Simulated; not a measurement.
# ZrTlF6: further runs on a relaxed guess

The task, for ZrTlF6: compute bands, density of states and charges, tighten the relaxation and compute its phonons.

Computed with an electronic-structure code (DFT PBE, scalar-relativistic, plane waves, PAW, unless a step's input says otherwise).

1 further run of the same task is left out (set aside as unsound or not needed).

**1. Starting point**

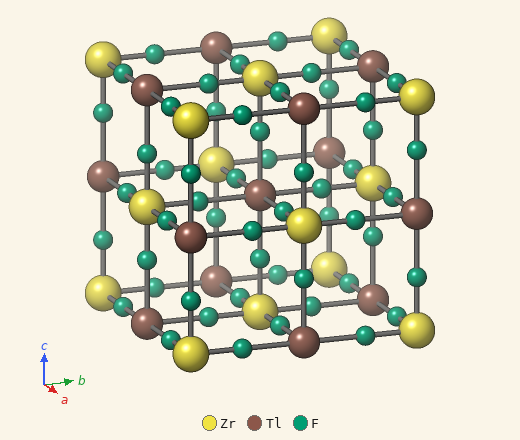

Start, viewed slightly off an axis; zirconium yellow, thallium brown, fluorine teal. Atoms on the faces are drawn again on the opposite ones. The cell drawn here is the conventional one.

As a file:

```
CELL_PARAMETERS angstrom
0.00000 4.44620 4.44620
4.44620 0.00000 4.44620
4.44620 4.44620 0.00000
ATOMIC_POSITIONS crystal
Zr 0.00000 0.00000 0.00000
Tl 0.50000 0.50000 0.50000
F 0.77229 0.22771 0.22771
F 0.22771 0.77229 0.77229
F 0.22771 0.77229 0.22771
F 0.77229 0.22771 0.77229
F 0.22771 0.22771 0.77229
F 0.77229 0.77229 0.22771
```

The cell was relaxed beforehand at this level, from a generated guess; it is a trial structure. At a tolerance of 0.05 Å it has space group Fm-3m (No. 225); it has 21.97 Å³/atom, an uncorrected energy of -2.94 eV/atom over the elements.

**2. Bands, states and charges**

The input, input.yaml:

```yaml
crystal:
  lattice:
    - [0.0, 4.4461966974, 4.4461966974]
    - [4.4461966974, 0.0, 4.4461966974]
    - [4.4461966974, 4.4461966974, 0.0]
  atoms:
    - { symbol: Zr, position: [0.0, 0.0, 0.0] }
    - { symbol: Tl, position: [0.5, 0.5, 0.5] }
    - { symbol: F, position: [0.7722941765, 0.2277058235, 0.2277058235] }
    - { symbol: F, position: [0.2277058235, 0.7722941765, 0.7722941765] }
    - { symbol: F, position: [0.2277058235, 0.7722941765, 0.2277058235] }
    - { symbol: F, position: [0.7722941765, 0.2277058235, 0.7722941765] }
    - { symbol: F, position: [0.2277058235, 0.2277058235, 0.7722941765] }
    - { symbol: F, position: [0.7722941765, 0.7722941765, 0.2277058235] }
basis:
  ecutwfc: 420
kpoints:
  mp_grid: { grid: [8, 8, 8] }
  band_path:
    path:
      - [[0.0, 0.0, 0.0], [0.5, 0.0, 0.5], [0.625, 0.25, 0.625]]
      - [[0.375, 0.375, 0.75], [0.0, 0.0, 0.0], [0.5, 0.5, 0.5], [0.5, 0.25, 0.75], [0.5, 0.0, 0.5]]
    npoints: 14
hamiltonian:
  xc: pbe
scf:
  occupations: { method: gaussian, width: 0.1 }
  n_extra_bands: 20
output:
  forces: true
  stress: true
  eigenvalues: true
  populations: true
  dos: { projected: true, de: 0.02, nscf_kmesh: { grid: [10, 10, 10] } }
  bader: true
```

Launch:

```
dft run input.yaml --threads 1 --pin off --max-ram 2048MiB --backend cpu --events-out ev --progress --plain --runs-dir out
```

Standard output, shortened:

```text
Warning: RAYON_NUM_THREADS=1 ignored (pool sized by the plan → 1); use --threads N
scf.n_extra_bands = 20 over 34 filled bands (N_el = 67.0): the run solves 54 bands
[...]
Pseudopotentials: kind: paw
Pseudopotential: Zr, paw, valence charge 12, recommended cutoff 420 eV (normal), Zr.paw
Pseudopotential: Tl, paw, valence charge 13, recommended cutoff 420 eV (normal), Tl.paw
Pseudopotential: F, paw, valence charge 7, recommended cutoff 420 eV (normal), F.paw
Functional definition: PBE
[...]
Crystal: 8 atoms, lattice volume = 175.791 Å³
Basis set: ecut = 420 eV, 3479 PW (Γ), exchange–correlation on 90×90×90 points (8 copies of the dense FFT grid, shifted against one another)
Bands: 54, of which v1, the nominal top of the filled ones, is band 34 counted from 1 (33 counted from 0)
Symmetry: 48 space group operations
Space group: Fm-3m (ITA 225), of the structure as read, at distance tolerance 5.6e-5 Å
k-points: 29 of 512
[...]
SCF iter   1: F=—  HF=-20485.081881 eV  |F-HF|=—  |Δ(HF+E_count)|=         —  Δρ=3.96e-3  dr2=1.92e-2  ethr=1.77e-3  ⟨swp⟩=5.2  Hψ=6595  notcnv=0  defer=162
[...]
SCF iter   7: F=-20485.078641 eV  HF=-20485.078641 eV  |F-HF|=7.20e-9  |Δ(HF+E_count)|=   1.31e-7  Δρ=3.87e-6  dr2=1.48e-8  ethr=1.49e-10  ⟨swp⟩=10.8  Hψ=9758  notcnv=0
[...]
NSCF: frozen V_eff on 86 k-points
NSCF: frozen V_eff on 47 k-points
SCF converged after 7 iterations
Free energy (F): -20485.078641 eV
[...]
E sigma→0 (E₀):  -20485.068452 eV
Entropy (-TS):   -0.020378 eV (-2.547 meV/atom)
Fermi energy:    1.115393 eV
[...]
--- Forces (eV/Å), atoms counted from 1 ---
  atom   1  Zr    -0.00000000    -0.00000000     0.00000000
  atom   2  Tl     0.00000000     0.00000000     0.00000000
  atom   3  F      0.00035855    -0.00000000     0.00000000
  atom   4  F     -0.00035855     0.00000000    -0.00000000
  atom   5  F      0.00000000     0.00035855    -0.00000000
  atom   6  F     -0.00000000    -0.00035855    -0.00000000
  atom   7  F     -0.00000000     0.00000000     0.00035855
  atom   8  F     -0.00000000     0.00000000    -0.00035855
[...]
--- Stress (GPa, compression-positive) ---
       -0.001813       0.000000       0.000000
        0.000000      -0.001813      -0.000000
        0.000000      -0.000000      -0.001813
  P = ⅓ Tr σ = -0.0018 GPa (-0.018 kbar)
--- Band table (eV; the first three rows and the last of 29) ---
[...]
--- Löwdin populations: 8 sites ---
  site symbol       q [e]
     0     Zr     10.2033
     1     Tl     12.0080
     2      F      7.4328
     3      F      7.4328
     4      F      7.4328
     5      F      7.4328
     6      F      7.4328
     7      F      7.4328
  spilling = 0.002867 (of n_electrons = 67.000000)
--- Bader charges: 8 sites ---
  site symbol  charge [e]  shift [e]
     0     Zr      2.7961     0.0018
     1     Tl      1.4468     0.0007
     2      F     -0.7071     0.0002
     3      F     -0.7071     0.0002
     4      F     -0.7071     0.0002
     5      F     -0.7071     0.0002
     6      F     -0.7071     0.0002
     7      F     -0.7071     0.0002
  estimated error of the sums over rays = 3.8e-4 e
```

Wall time 2.8 min (1 thread of Arm Neoverse N1, shared host); peak memory 0.72 GiB.

Site by site:

| atom | Löwdin electrons | Bader charge (e) | Bader volume (Å³) |
| --- | --- | --- | --- |
| Zr1 | 10.20 | +2.80 | 10.2 |
| Tl2 | 12.01 | +1.45 | 22.3 |
| F3 | 7.43 | -0.71 | 17.8 |
| F4 | 7.43 | -0.71 | 17.8 |
| F5 | 7.43 | -0.71 | 17.8 |
| F6 | 7.43 | -0.71 | 17.8 |
| F7 | 7.43 | -0.71 | 17.8 |
| F8 | 7.43 | -0.71 | 17.8 |

The Löwdin counts miss 0.19 of the 67 electrons, which the atomic orbitals do not span, so they are no charges.

From bands.tsv, the levels nearest the Fermi level at the path's corners, in eV from the Fermi level:

```
point  band 31  band 32  band 33  band 34  band 35  band 36  band 37  band 38
    Γ    -2.65    -2.65    -2.65    -0.27     4.47     4.47     4.47     6.12
    X    -2.83    -2.83    -2.66    -0.49     4.48     4.55     4.55     6.17
    U    -2.82    -2.80    -2.71    -0.19     4.47     4.51     4.54     6.34
    K    -2.82    -2.80    -2.71    -0.19     4.47     4.51     4.54     6.34
    Γ    -2.65    -2.65    -2.65    -0.27     4.47     4.47     4.47     6.12
    L    -2.81    -2.81    -2.75     0.37     4.37     4.49     4.49     5.74
    W    -2.83    -2.75    -2.75    -0.18     4.49     4.49     4.55     6.27
    X    -2.83    -2.83    -2.66    -0.49     4.48     4.55     4.55     6.17
```

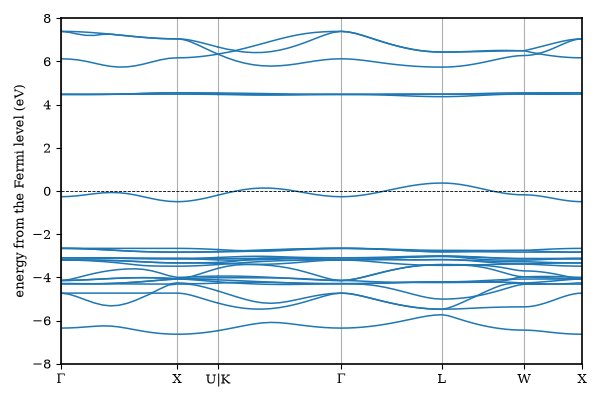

Bands along the path. Deeper bands lie below the window drawn.

States per cell in windows of 1 eV, from dos.tsv and pdos.tsv (zero at the Fermi level):

```csv
from,to,total,Zr 4d,Tl 6s,F 2p
-8,-7,0.00,0.00,0.00,0.00
-7,-6,1.89,0.09,0.56,1.20
-6,-5,2.72,0.30,0.06,2.13
-5,-4,9.48,1.08,0.07,7.92
-4,-3,15.61,0.06,0.02,15.04
-3,-2,6.31,0.00,0.00,6.26
-2,-1,0.00,0.00,0.00,0.00
-1,0,1.00,0.06,0.60,0.28
0,1,1.00,0.02,0.59,0.33
1,2,0.00,0.00,0.00,0.00
2,3,0.00,0.00,0.00,0.00
3,4,0.00,0.00,0.00,0.00
4,5,6.00,4.77,0.00,0.90
5,6,1.34,0.08,0.00,0.07
```

Below -8 eV lie 30 or so more states.

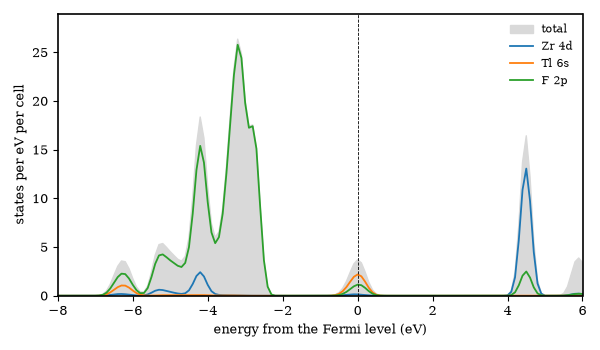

Total and projected density of states, smoothed over about 0.40 eV.

**3. Changing settings: occupations.width 0.2, mixing.algorithm anderson, mixing.beta 0.9, mixing.ndim 16, accuracy medium, ecutwfc left out**

The input, input.yaml:

```yaml
crystal:
  lattice:
    - [0.0, 4.4461966974, 4.4461966974]
    - [4.4461966974, 0.0, 4.4461966974]
    - [4.4461966974, 4.4461966974, 0.0]
  atoms:
    - { symbol: Zr, position: [0.0, 0.0, 0.0] }
    - { symbol: Tl, position: [0.5, 0.5, 0.5] }
    - { symbol: F, position: [0.7722941765, 0.2277058235, 0.2277058235] }
    - { symbol: F, position: [0.2277058235, 0.7722941765, 0.7722941765] }
    - { symbol: F, position: [0.2277058235, 0.7722941765, 0.2277058235] }
    - { symbol: F, position: [0.7722941765, 0.2277058235, 0.7722941765] }
    - { symbol: F, position: [0.2277058235, 0.2277058235, 0.7722941765] }
    - { symbol: F, position: [0.7722941765, 0.7722941765, 0.2277058235] }
kpoints:
  mp_grid: { grid: [8, 8, 8] }
hamiltonian:
  xc: pbe
scf:
  occupations: { method: gaussian, width: 0.2 }
  mixing: { algorithm: anderson, beta: 0.9, ndim: 16 }
output:
  forces: true
  eigenvalues: true
  stress: true
accuracy: medium
```

Launch:

```
dft run input.yaml --threads 1 --pin off --max-ram 2048MiB --backend cpu --events-out ev --progress --plain --runs-dir out
```

Standard output, shortened:

```text
Warning: RAYON_NUM_THREADS=1 ignored (pool sized by the plan → 1); use --threads N
[...]
Pseudopotentials: kind: paw
Pseudopotential: Zr, paw, valence charge 12, recommended cutoff 420 eV (normal), Zr.paw
Pseudopotential: Tl, paw, valence charge 13, recommended cutoff 420 eV (normal), Tl.paw
Pseudopotential: F, paw, valence charge 7, recommended cutoff 420 eV (normal), F.paw
Functional definition: PBE
[...]
Crystal: 8 atoms, lattice volume = 175.791 Å³
Basis set: ecut = 420 eV, 3479 PW (Γ), exchange–correlation on 90×90×90 points (8 copies of the dense FFT grid, shifted against one another)
Bands: 42, of which v1, the nominal top of the filled ones, is band 34 counted from 1 (33 counted from 0)
Symmetry: 48 space group operations
Space group: Fm-3m (ITA 225), of the structure as read, at distance tolerance 5.6e-5 Å
k-points: 29 of 512
[...]
Free energy (F): -20485.107525 eV
[...]
E sigma→0 (E₀):  -20485.071777 eV
Entropy (-TS):   -0.071497 eV (-8.937 meV/atom)
Fermi energy:    1.110451 eV
[...]
--- Forces (eV/Å), atoms counted from 1 ---
  atom   1  Zr    -0.00000000    -0.00000000    -0.00000000
  atom   2  Tl     0.00000000     0.00000000    -0.00000000
  atom   3  F      0.00145893    -0.00000000    -0.00000000
  atom   4  F     -0.00145893     0.00000000    -0.00000000
  atom   5  F      0.00000000     0.00145893    -0.00000000
  atom   6  F     -0.00000000    -0.00145893    -0.00000000
  atom   7  F     -0.00000000     0.00000000     0.00145893
  atom   8  F     -0.00000000    -0.00000000    -0.00145893
[...]
--- Stress (GPa, compression-positive) ---
        0.017807      -0.000000      -0.000000
       -0.000000       0.017807       0.000000
       -0.000000       0.000000       0.017807
  P = ⅓ Tr σ = 0.0178 GPa (0.178 kbar)
--- Band table (eV; the first three rows and the last of 29) ---
[...]
```

Wall time 18 s (1 thread of Arm Neoverse N1, shared host); peak memory 0.49 GiB.

| run | ending | energy change | pressure (GPa) | gap (eV) | force (eV/Å) | cycles | time |
| --- | --- | --- | --- | --- | --- | --- | --- |
| step 2 | converged | 0 | 0.0 | 0.00 | 0.00 | 7 | 2.8 min |
| variant | converged | -0.4 meV/atom (σ→0) | 0.0 | 0.00 | 0.00 | 7 | 18 s |

Changing the smearing, mixing and accuracy level hardly moves the energy: -0.4 meV/atom.

[end of part 1 of 2]
